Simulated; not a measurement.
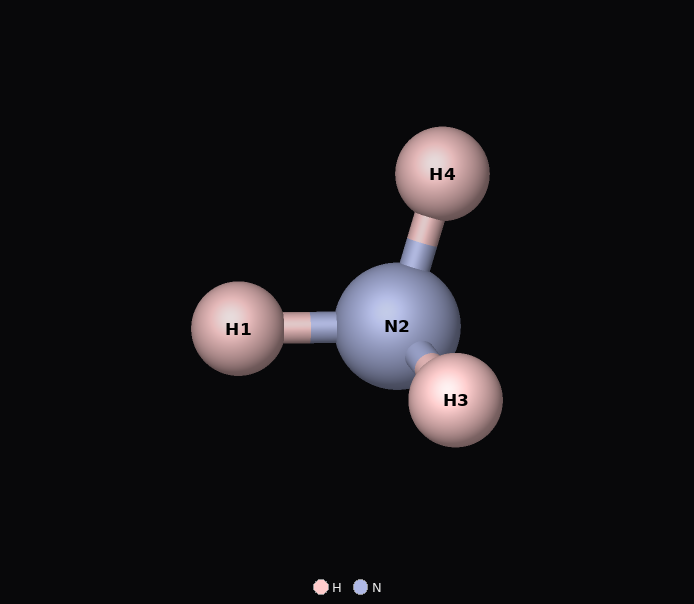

Computed geometry: PBE0-D4/def2-TZVP optimisation.

### What is the geometry at N2?

N2 has 3 neighbours (H1 at 1.01, H3 at 1.01, H4 at 1.01 Å); the arrangement is trigonal pyramidal.

Timing: the PBE0-D4/def2-TZVP relaxation behind this (4 atoms in its input) took 0.8 s (wall time) on 4 threads of AMD EPYC 7R13. The host was shared with other jobs. The program was a development build.
